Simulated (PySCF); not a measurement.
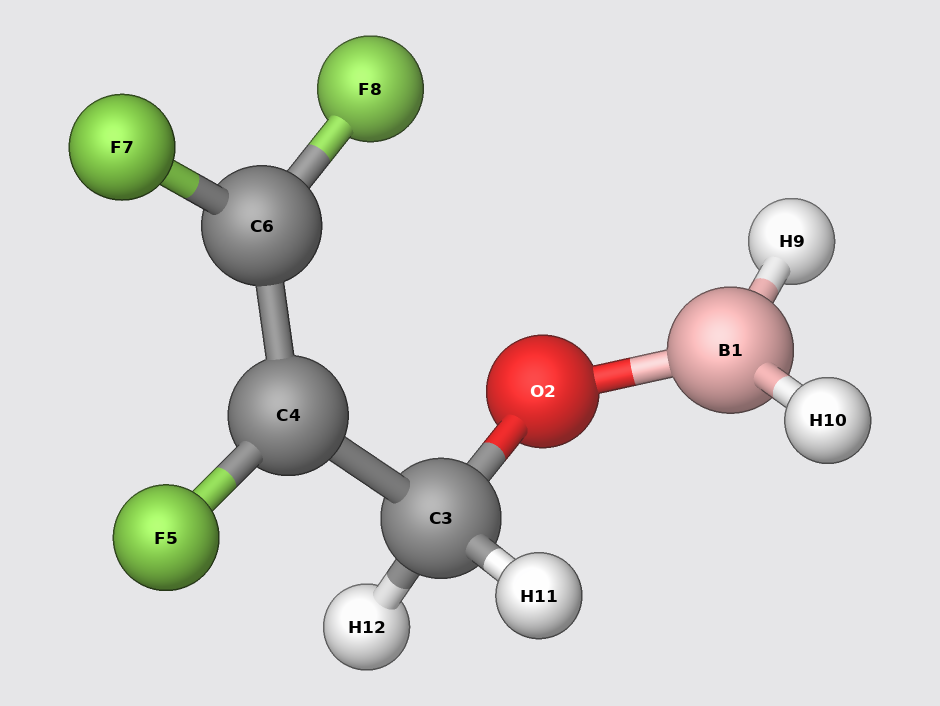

The geometry was computed by an optimisation with GFN2-xTB. No frequency run is at hand to confirm it as a minimum. Properties computed with B3LYP/pcJ-1 indirect spin-spin coupling, non-relativistic, gas phase (PySCF 2.14.0). Isotopes: 11B, 13C, 19F, 1H, 17O.

Give the spin–spin coupling constants of these pairs, with the number of bonds between them: B1/O2, C6/F7, B1/C3, C3/F8.

```tsv
pair	bonds apart	J (Hz)
B1, O2	1	−5.4
C6, F7	1	−371.9
B1, C3	2	−1.0
C3, F8	3	−3.7
```

Density functionals are unreliable for couplings to fluorine, so those rows may be far off.

The geometry is semi-empirical. Around B such bond lengths and angles can be off by a tenth of an ångström or more and by several degrees, and values that hang on the shape move with them.

The B3LYP/pcJ-1 indirect spin-spin coupling run behind this (12 atoms in its input) took 1.7 min (wall time) on one thread (processor not recorded).
